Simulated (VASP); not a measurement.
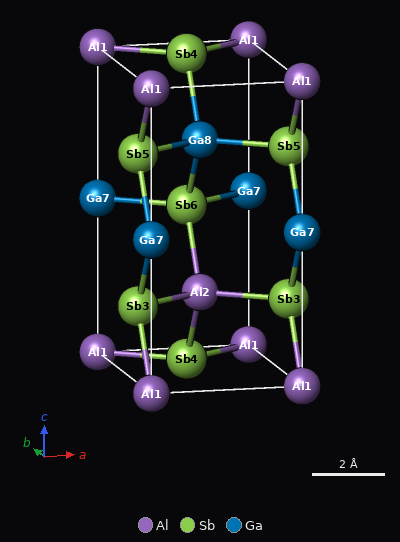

**Figure 1.** The input geometry (ball-and-stick view of the cell of the calculation, seen slightly off an axis; atoms are numbered from 1 in the order of the input).

**Potential calculation, with input and output: AlGaSb2 (part 1 of 2)**

AlGaSb2 (interface cell, 8 atoms in the cell), computed with Kohn-Sham DFT of a periodic cell, PBE, VASP PAW PBE potentials, recommended, no spin polarisation (VASP 6.6.1).

## INCAR
```
SYSTEM = AlGaSb2
PREC = Accurate
ENCUT = 520
EDIFF = 1E-7
ISMEAR = 0
SIGMA = 0.05
LREAL = .False.
LASPH = .True.
NELM = 80
ALGO = Normal
ISIF = 2
LWAVE = .False.
LCHARG = .True.
GGA = PE
LVHAR = .True.
KPAR = 2
```

## KPOINTS
```
regular mesh
0
Gamma
  6 5 3
  0 0 0
```

## POSCAR
```
AlGaSb2
1.0
    4.3565735925      0.0000000000      0.0000000000
    0.0000000000      6.1611254600      0.0000000000
    0.0000000000      0.0000000000      8.7133204998
Al Sb Ga
2 4 2
Direct
    0.0000000000      0.0000000000      0.0000000000
    0.5000000000      0.5000000000      0.2521349991
    0.0000000000      0.2500000000      0.2521349991
    0.5000000000      0.7500000000      0.0000000000
    0.0000000000      0.2500000000      0.7521349991
    0.5000000000      0.7500000000      0.5042699982
    0.0000000000      0.0000000000      0.5042699982
    0.5000000000      0.5000000000      0.7521349991
```

Launch command:
```bash
cat potpaw_PBE.64/Al/POTCAR potpaw_PBE.64/Sb/POTCAR potpaw_PBE.64/Ga_d/POTCAR > POTCAR
mpirun -np 2 vasp_std > vasp.out
```

## OSZICAR
```
N       E                     dE             d eps       ncg     rms          rms(c)
DAV:   1     0.349188533413E+03    0.34919E+03   -0.20937E+04  1984   0.169E+03
DAV:   2     0.115013494698E+02   -0.33769E+03   -0.33126E+03  2263   0.394E+02
DAV:   3    -0.295179251804E+02   -0.41019E+02   -0.39941E+02  2230   0.118E+02
DAV:   4    -0.313023659794E+02   -0.17844E+01   -0.17739E+01  2468   0.266E+01
DAV:   5    -0.313551916994E+02   -0.52826E-01   -0.52770E-01  2756   0.445E+00    0.658E+00
DAV:   6    -0.311430589720E+02    0.21213E+00   -0.35322E-01  2881   0.573E+00    0.404E+00
DAV:   7    -0.310818791941E+02    0.61180E-01   -0.31054E-01  2307   0.266E+00    0.557E-01
DAV:   8    -0.310841640019E+02   -0.22848E-02   -0.30766E-02  2397   0.182E+00    0.237E-01
DAV:   9    -0.310858741621E+02   -0.17102E-02   -0.65740E-03  2300   0.501E-01    0.766E-02
DAV:  10    -0.310859254625E+02   -0.51300E-04   -0.38714E-04  2698   0.162E-01    0.332E-02
DAV:  11    -0.310861239640E+02   -0.19850E-03   -0.19944E-04  2329   0.800E-02    0.158E-02
DAV:  12    -0.310861584039E+02   -0.34440E-04   -0.48032E-05  2335   0.519E-02    0.409E-03
DAV:  13    -0.310861608560E+02   -0.24522E-05   -0.46917E-06  2444   0.219E-02    0.330E-03
DAV:  14    -0.310861613762E+02   -0.52011E-06   -0.73170E-07  2403   0.109E-02    0.928E-04
DAV:  15    -0.310861616567E+02   -0.28058E-06   -0.17031E-07  1646   0.376E-03    0.544E-04
DAV:  16    -0.310861617339E+02   -0.77209E-07   -0.49021E-08  1524   0.310E-03
   1 F= -.31086162E+02 E0= -.31086162E+02  d E =-.838508E-12
```

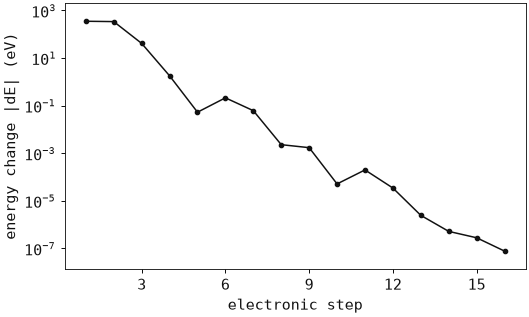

**Figure 2.** Convergence of the self-consistent field: energy change |dE| against the electronic step. It takes 16 electronic steps. The density is held fixed in the first few steps, and dE rises again when its update begins.

## Parts of OUTCAR
```
SYSTEM = AlGaSb2
   PREC = Accurate
   ENCUT = 520
   EDIFF = 1E-7
   ISMEAR = 0
   LREAL = .False.
   LASPH = .True.
   NELM = 80
   ISIF = 2
   GGA = PE

 ion  position               nearest neighbor table
   1  0.000  0.000  0.000-   5 2.65   4 2.67   4 2.67   3 2.68
   2  0.500  0.500  0.252-   3 2.67   3 2.67   6 2.68   4 2.68
   3  0.000  0.250  0.252-   2 2.67   2 2.67   7 2.68   1 2.68
   4  0.500  0.750  0.000-   8 2.65   1 2.67   1 2.67   2 2.68
   5  0.000  0.250  0.752-   1 2.65   7 2.65   8 2.67   8 2.67
   6  0.500  0.750  0.504-   8 2.65   7 2.67   7 2.67   2 2.68
   7  0.000  0.000  0.504-   5 2.65   6 2.67   6 2.67   3 2.68
   8  0.500  0.500  0.752-   4 2.65   6 2.65   5 2.67   5 2.67

  LATTYP: Found a simple orthorhombic cell.
 ALAT       =     4.3565735925
 B/A-ratio  =     1.4142135624
 C/A-ratio  =     2.0000397824

  Lattice vectors:

 A1 = (   4.3565735925,   0.0000000000,   0.0000000000)
 A2 = (   0.0000000000,   6.1611254600,   0.0000000000)
 A3 = (   0.0000000000,   0.0000000000,   8.7133204998)

Analysis of symmetry for initial positions (statically):
=====================================================================
 Subroutine PRICEL returns:
 Original cell was already a primitive cell.

 Routine SETGRP: Setting up the symmetry group for a
 simple orthorhombic supercell.

 Subroutine GETGRP returns: Found  2 space group operations
 (whereof  2 operations were pure point group operations)
 out of a pool of  8 trial point group operations.

The static configuration has the point symmetry C_1h.

Analysis of symmetry for dynamics (positions and initial velocities):
=====================================================================
 Subroutine PRICEL returns:
 Original cell was already a primitive cell.

 Routine SETGRP: Setting up the symmetry group for a
 simple orthorhombic supercell.

 Subroutine GETGRP returns: Found  2 space group operations
 (whereof  2 operations were pure point group operations)
 out of a pool of  8 trial point group operations.

The dynamic configuration has the point symmetry C_1h.

 Subroutine INISYM returns: Found  2 space group operations
 (whereof  2 operations are pure point group operations),
 and found     1 'primitive' translations

----------------------------------------------------------------------------------------

                                     Primitive cell

  volume of cell :     233.8777

  direct lattice vectors                    reciprocal lattice vectors
     4.356573593  0.000000000  0.000000000     0.229538186  0.000000000  0.000000000
     0.000000000  6.161125460  0.000000000     0.000000000  0.162308008  0.000000000
     0.000000000  0.000000000  8.713320500     0.000000000  0.000000000  0.114766810

  length of vectors
     4.356573593  6.161125460  8.713320500     0.229538186  0.162308008  0.114766810

  position of ions in fractional coordinates (direct lattice)
     0.000000000  0.000000000  0.000000000
     0.500000000  0.500000000  0.252134999
     0.000000000  0.250000000  0.252134999
     0.500000000  0.750000000  0.000000000
     0.000000000  0.250000000  0.752134999
     0.500000000  0.750000000  0.504269998
     0.000000000  0.000000000  0.504269998
     0.500000000  0.500000000  0.752134999

  ion indices of the primitive-cell ions
   primitive index   ion index
                 1           1
                 2           2
                 3           3
                 4           4
                 5           5
                 6           6
                 7           7
                 8           8

----------------------------------------------------------------------------------------

 KPOINTS: regular mesh

Automatic generation of k-mesh.
 Grid dimensions read from file:
 generate k-points for:    6    5    3

 Generating k-lattice:

  Cartesian coordinates                     Fractional coordinates (reciprocal lattice)
     0.038256364  0.000000000  0.000000000     0.166666667  0.000000000  0.000000000
     0.000000000  0.032461602  0.000000000     0.000000000  0.200000000  0.000000000
     0.000000000  0.000000000  0.038255603     0.000000000  0.000000000  0.333333333

  Length of vectors
     0.038256364  0.032461602  0.038255603

  Shift w.r.t. Gamma in fractional coordinates (k-lattice)
     0.000000000  0.000000000  0.000000000

 Subroutine IBZKPT returns following result:
 ===========================================

 Found     32 irreducible k-points:

 Following reciprocal coordinates:
            Coordinates               Weight
  0.000000  0.000000  0.000000      1.000000
  0.166667  0.000000  0.000000      2.000000
  0.333333  0.000000  0.000000      2.000000
  0.500000  0.000000  0.000000      1.000000
  0.000000  0.200000  0.000000      2.000000
  0.166667  0.200000  0.000000      4.000000
  0.333333  0.200000  0.000000      4.000000
  0.500000  0.200000  0.000000      2.000000
  0.000000  0.400000  0.000000      2.000000
  0.166667  0.400000  0.000000      4.000000
  0.333333  0.400000  0.000000      4.000000
  0.500000  0.400000  0.000000      2.000000
  0.000000  0.000000  0.333333      2.000000
  0.166667  0.000000  0.333333      4.000000
  0.333333  0.000000  0.333333      4.000000
  0.500000  0.000000  0.333333      2.000000
  0.000000  0.200000  0.333333      2.000000
  0.000000  0.200000 -0.333333      2.000000
  0.166667  0.200000  0.333333      4.000000
 -0.166667  0.200000 -0.333333      4.000000
  0.333333  0.200000  0.333333      4.000000
 -0.333333  0.200000 -0.333333      4.000000
  0.500000  0.200000  0.333333      2.000000
  0.500000  0.200000 -0.333333      2.000000
 [... further k-points ...]
   k-points           NKPTS =     32   k-points in BZ     NKDIM =     32   number of bands    NBANDS=     31
   number of dos      NEDOS =    301   number of ions     NIONS =      8
   total plane-waves  NPLWV = 107520
   dimension x,y,z NGX =    32 NGY =   48 NGZ =   70
   dimension x,y,z NGXF=    64 NGYF=   96 NGZF=  140
   ions per type =               2   4   2
   NGX,Y,Z   is equivalent  to a cutoff of  12.21, 12.95, 13.36 a.u.
   NGXF,Y,Z  is equivalent  to a cutoff of  24.42, 25.90, 26.71 a.u.
 SYSTEM =  AlGaSb2
   PREC   = accura    normal or accurate (medium, high low for compatibility)
   ISTART =      0    job   : 0-new  1-cont  2-samecut
   ICHARG =      2    charge: 1-file 2-atom 10-const
   ISPIN  =      1    spin polarized calculation?
   LNONCOLLINEAR =      F non collinear calculations
   LSORBIT =      F    spin-orbit coupling
   LASPH  =      T    aspherical Exc in radial PAW
   ENCUT  =  520.0 eV  38.22 Ry    6.18 a.u.   8.10 11.46 16.20*2*pi/ulx,y,z
   NELM   =     80;   NELMIN=  2; NELMDL= -5     # of ELM steps
   EDIFF  = 0.1E-06   stopping-criterion for ELM
   LREAL  =      F    real-space projection
   EDIFFG = 0.1E-05   stopping-criterion for IOM
   NSW    =      0    number of steps for IOM
   IBRION =     -1    ionic relax: 0-MD 1-quasi-New 2-CG
   NFREE  =      0    steps in history (QN), initial steepest desc. (CG)
   ISIF   =      2    stress and relaxation
   ISYM   =      2    0-nonsym 1-usesym 2-fastsym
   POTIM  = 0.5000    time-step for ionic-motion
   TEBEG  =    0.0;   TEEND  =   0.0 temperature during run
   PSTRESS=    0.0 pullay stress
   NELECT =      52.0000    total number of electrons
   NUPDOWN=      -1.0000    fix difference up-down
   EMIN   =  10.00;   EMAX   =-10.00  energy-range for DOS
   EFERMI =   0.00;   METHOD = LEGACY
   ISMEAR =     0;   SIGMA  =   0.05  broadening in eV -4-tet -1-fermi 0-gaus
   EFERMI_NEDOS =   21; number of points for ismear=-14 and -15
   IALGO  =     38    algorithm
   IMIX   =      4    mixing-type and parameters
     AMIX     =   0.40;   BMIX     =  1.00
     AMIX_MAG =   1.60;   BMIX_MAG =  1.00
  volume/ion in A,a.u.               =      29.23       197.29
  Fermi-wavevector in a.u.,A,eV,Ry     =   0.991775  1.874182 13.382922  0.983617
  Thomas-Fermi vector in A             =   2.123540
   LORBIT       =      0    0 simple, 1 ext, 2 COOP (PROOUT), +10 PAW based schemes
   GGA     = PE    functional components
   LHFCALC =     F    Hartree Fock is set to
   AEXX    =    0.0000 exact exchange contribution
   IVDW    =     0    specifies the selected vdW correction
   LEPSILON=     F    determine dielectric tensor
   LRPA    =     F    only Hartree local field effects (RPA)
 non-spin polarized calculation
 Gauss-broadening in eV      SIGMA  =   0.05
  energy-cutoff  :      520.00
  volume of cell :      233.88
 maximum number of plane-waves:      6342
   NGX = 17   NGY = 23   NGZ = 33

 number of electron      52.0000022 magnetization

 Free energy of the ion-electron system (eV)
  ---------------------------------------------------
  ext. energy  EPLUGINS =         0.00000000
  ---------------------------------------------------
  free energy    TOTEN  =       -31.08616173 eV

  energy without entropy =      -31.08616173  energy(sigma->0) =      -31.08616173

 E-fermi :   4.9082     XC(G=0):  -8.7987     alpha+bet :-10.0973

 val. band max:        4.6845366063   @ k =   0.0000   0.0000   0.0000
 cond. band min:       5.3299039155   @ k =   0.0000   0.0000   0.0000
 fundamental gap:      0.6453673092
 Fermi energy:         4.9081627458
```

Time and hardware: the VASP run behind this (8 atoms in its input) took 1.8 min of wall time on 2 MPI ranks of Intel Xeon Platinum 8375C (Ice Lake). The host was shared with other jobs.
